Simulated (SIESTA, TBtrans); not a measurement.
# Green-function transport: 1 layer of MgO(001) between ordered CoFe, Fe at both faces (100) leads (relaxed at zero bias, lead layers held), part 2 of 5

Which level of theory is enough for the transmission of 1 layer of MgO(001) between ordered CoFe, Fe at both faces (100) leads (relaxed at zero bias, lead layers held)? The current runs along the third cell vector; the first and last atoms are layers of the leads.

SIESTA 5.4.2 and TBtrans 5.4.2; PBE, numerical atomic orbitals (DZP), PseudoDojo norm-conserving files converted to PSML; other levels are named step by step (the session's first sound run).

So far. Step 2 (Relaxing the channel): The path lists 5 of the run's 6 geometries; the energy of the last one is missing from the table. From the first geometry to the last the energy changes by -0.0602 eV.

### Step 3. Bulk run of the lead

This step: PBE, numerical atomic orbitals (DZP), PseudoDojo norm-conserving files converted to PSML; periodic bulk run (SIESTA 5.4.2).

System of this step: principal layer of the lead. The cell holds 6 atoms: 3 Co and 3 Fe. Its edges and angles: a = 2.857 Å, b = 2.857 Å, c = 8.571 Å, α = 90.0°, β = 90.0°, γ = 90.0°. The structure's axis is c.

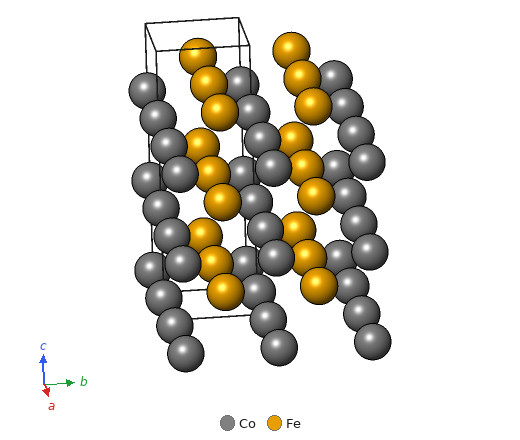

The cell of this step (cobalt grey, iron orange). 3×2×1 cells are drawn. Some periodic images of atoms are drawn too.

The half-infinite leads enter through self-energies, which come from the Hamiltonian of one bulk principal layer. This run also gives the lead's Fermi level, to which the junction is matched.

Input file ELEC.fdf:

```
SystemLabel ELEC
NumberOfAtoms 6
NumberOfSpecies 4
%block ChemicalSpeciesLabel
  1 27 Co
  2 26 Fe
  3 8 O
  4 12 Mg
%endblock ChemicalSpeciesLabel
LatticeConstant 1.0 Ang
%block LatticeVectors
  2.857000 0.000000 0.000000
  0.000000 2.857000 0.000000
  0.000000 0.000000 8.571000
%endblock LatticeVectors
AtomicCoordinatesFormat Ang
%block AtomicCoordinatesAndAtomicSpecies
  0.000000 0.000000 0.714250 1
  1.428500 1.428500 2.142750 2
  0.000000 0.000000 3.571250 1
  1.428500 1.428500 4.999750 2
  0.000000 0.000000 6.428250 1
  1.428500 1.428500 7.856750 2
%endblock AtomicCoordinatesAndAtomicSpecies
%block DM.InitSpin
  1 1.80
  2 2.60
  3 1.80
  4 2.60
  5 1.80
  6 2.60
%endblock DM.InitSpin
XC.Functional GGA
XC.Authors PBE
PAO.BasisSize DZP
PAO.EnergyShift 0.01 Ry
PAO.SplitNorm 0.15
Mesh.Cutoff 300 Ry
ElectronicTemperature 300 K
Spin polarized
MaxSCFIterations 200
SCF.MustConverge true
SCF.DM.Tolerance 0.0001
SCF.H.Tolerance 0.001 eV
SCF.Mixer.Method Pulay
SCF.Mixer.Weight 0.05
SCF.Mixer.History 10
WriteMullikenPop 1
%block kgrid.MonkhorstPack
  10 0 0 0.0
  0 10 0 0.0
  0 0 12 0.0
%endblock kgrid.MonkhorstPack
Diag.ParallelOverK true
TS.HS.Save true
TS.DE.Save true
```

Launch:

```sh
OMP_NUM_THREADS=1 mpirun -n 4 siesta ELEC.fdf > periodic.lead.out
```

Log:

```text
[set-up: chosen lines alone; mixer, timer, moment and ruler lines and repeats of a warning are left out throughout]
                           *  WELCOME TO SIESTA  *
reinit: Reading from file ELEC.fdf
reinit: System Label: ELEC
Semicore shell(s) with  8 electrons included in the valence for Co
Semicore shell(s) with  8 electrons included in the valence for Fe
Semicore shell(s) with  8 electrons included in the valence for Mg
%block PAO.Basis                 # Define Basis set
# WARNING: This information might be incomplete!
Co                    5                    # Species label, number of l-shells
 n=3   0   1                         # n, l, Nzeta
   2.290
   1.000
 n=4   0   2                         # n, l, Nzeta
   6.393      4.640
   1.000      1.000
 n=3   1   1                         # n, l, Nzeta
   2.537
   1.000
 n=4   1   1                         # n, l, Nzeta
   6.393
   1.000
 n=3   2   2                         # n, l, Nzeta
   3.921      2.439
   1.000      1.000
Fe                    5                    # Species label, number of l-shells
 n=3   0   1                         # n, l, Nzeta
   2.379
   1.000
 n=4   0   2                         # n, l, Nzeta
   6.575      4.796
   1.000      1.000
 n=3   1   1                         # n, l, Nzeta
   2.635
   1.000
 n=4   1   1                         # n, l, Nzeta
   6.575
   1.000
 n=3   2   2                         # n, l, Nzeta
   4.098      2.575
   1.000      1.000
O                     2                    # Species label, number of l-shells
 n=2   0   2                         # n, l, Nzeta
   3.532      2.299
   1.000      1.000
 n=2   1   2 P   1                   # n, l, Nzeta, Polarization, NzetaPol
   4.300      2.782
   1.000      1.000
Mg                    4                    # Species label, number of l-shells
 n=2   0   1                         # n, l, Nzeta
   2.332
   1.000
 n=3   0   2                         # n, l, Nzeta
   7.124      5.248
   1.000      1.000
 n=2   1   1                         # n, l, Nzeta
   2.593
   1.000
 n=3   1   1                         # n, l, Nzeta
   7.124
   1.000
%endblock PAO.Basis
siesta: System type = bulk
initatomlists: Number of atoms, orbitals, and projectors:      6   114   108
redata: Spin configuration                          = collinear
redata: Mesh Cutoff                                 =   300.0000 Ry
redata: Max. number of SCF Iter                     =      200
Total number of electrons:    99.000000
siesta: k-grid: Number of k-points = 660
Attempting to read DM from file... Failed...
InitMesh: MESH = 30 x 30 x 90 = 81000
InitMesh: Mesh cutoff (required, used) =   300.000   304.736 Ry
[...]
iscf     Eharris(eV)        E_KS(eV)     FreeEng(eV)     dDmax    Ef(eV) dHmax(eV)
   scf:    1   -22648.617837   -22699.162567   -22699.171494  0.624144 -1.592092 15.077845
   scf:    2   -22710.876692   -22705.548266   -22705.557175  0.075113 -1.923840 10.775844
   scf:    3   -22721.283929   -22714.479311   -22714.488351  0.166903 -2.760389  7.239078
   scf:    4   -22720.404790   -22719.046419   -22719.055887  0.176059 -3.902819  0.433648
   scf:    5   -22719.002016   -22719.048084   -22719.057400  0.015869 -3.839229  0.818170
   scf:    6   -22719.214407   -22719.144905   -22719.153387  0.055373 -3.778981  0.276271
   scf:    7   -22719.153222   -22719.151033   -22719.159501  0.002804 -3.784052  0.080450
   scf:    8   -22719.129988   -22719.144880   -22719.153116  0.007463 -3.772074  0.305983
   scf:    9   -22719.145404   -22719.152385   -22719.160588  0.004854 -3.786022  0.110409
   scf:   10   -22719.153694   -22719.153527   -22719.161760  0.001749 -3.782825  0.006376
   scf:   11   -22719.153727   -22719.153617   -22719.161791  0.001178 -3.779878  0.005280
   scf:   12   -22719.153602   -22719.153612   -22719.161794  0.000246 -3.779827  0.004462
   scf:   13   -22719.153617   -22719.153614   -22719.161793  0.000091 -3.779852  0.004692
   scf:   14   -22719.153615   -22719.153615   -22719.161795  0.000041 -3.780135  0.001106
   scf:   15   -22719.153617   -22719.153616   -22719.161795  0.000021 -3.780087  0.000260
SCF Convergence by DM+H criterion
max |DM_out - DM_in|         :     0.0000208218
max |H_out - H_in|      (eV) :     0.0002597290
SCF cycle converged after 15 iterations
[...]
siesta: E_KS(eV) =           -22719.1536
[...]
Max    0.000000    constrained
[...]
siesta: Final energy (eV):
siesta:  Band Struct. =   -3644.181277
siesta:       Kinetic =   10247.347663
siesta:       Hartree =    5730.876837
siesta:         Edftu =       0.000000
siesta:       Eso     =       0.000000
siesta:    Ext. field =       0.000000
siesta:         Exch. =   -3558.206454
siesta:         Corr. =    -183.475102
siesta:     Bulk bias =       0.000000
siesta:   Exch.-corr. =   -3741.681556
siesta:  Ion-electron =  -22177.981966
siesta:       Ion-ion =  -12777.714595
siesta:       Ekinion =       0.000000
siesta: D3 dispersion =       0.000000
siesta:         Total =  -22719.153616
siesta:         Fermi =      -3.780087
[...]
WARNING: BASIS_ENTHALPY and BASIS_HARRIS_ENTHALPY files are deprecated. They will be removed in future releases.
[...]
Mulliken Atomic Populations:
Atom #   charge [q] valence [e]      Sz [e]  Species
     1    -0.008506   17.008506    1.734920  Co
     2     0.008506   15.991494    2.919109  Fe
     3    -0.008506   17.008506    1.734920  Co
     4     0.008506   15.991494    2.919109  Fe
     5    -0.008506   17.008506    1.734920  Co
     6     0.008506   15.991494    2.919109  Fe
-------------------------------------------
 Total     0.000000               13.962087
[...]
Job completed
Job completed
```

The job ended after 74 s (4 MPI ranks of Arm Neoverse V1, shared host; peak memory 0.82 GiB).

This step gave:

```
free energy                                    : -22719.1618 eV
Fermi energy                                   : -3.780 eV
orbitals                                       : 114
largest coupling past the next principal layer : 0 eV
```

Mulliken moment by atom:

```csv
atom,Mulliken moment (μB)
Co1,1.74
Fe2,2.92
Co3,1.74
Fe4,2.92
Co5,1.74
Fe6,2.92
```

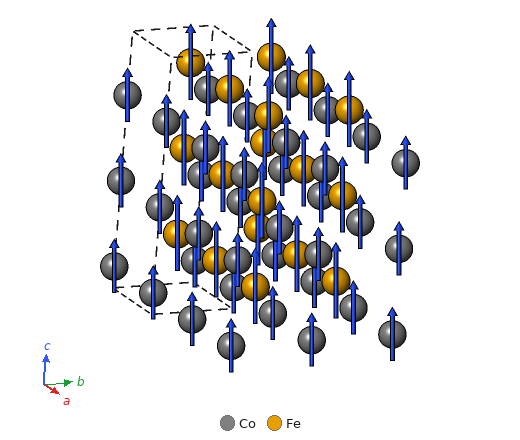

Mulliken moment as arrows, the longest 2.92 μB. Up and down stand for the sign. Arrows give size and sign along the axis of quantisation, drawn up and down the page. 3×2×1 cells are drawn. Some periodic images of atoms are drawn too.

SIESTA lists orbital radii in bohr. The longest on the lead's atoms, 6.58 bohr, is 3.48 Å, so two such orbitals overlap up to 6.96 Å; the nearest atoms of layers two apart are 10.20 Å apart. The projectors of the pseudopotentials let the Hamiltonian reach a little farther than the overlap.

A principal layer may touch only the next one. The stored Hamiltonian has no element past the next layer.

(Part 2 of 5 ends here.)

[Logs are printed without paths, hosts, clocks, repeated set-up lines and the standing remarks that a program may print on its own settings, such as how far it seeks lower states.]

[Hosts, paths, dates, database ids (printed as entryN), source tags and the programs' standing remarks are cut or masked in the printed files.]

[The hand estimate by Mott's formula is printed only where it lies within 25 % of the full integral.]
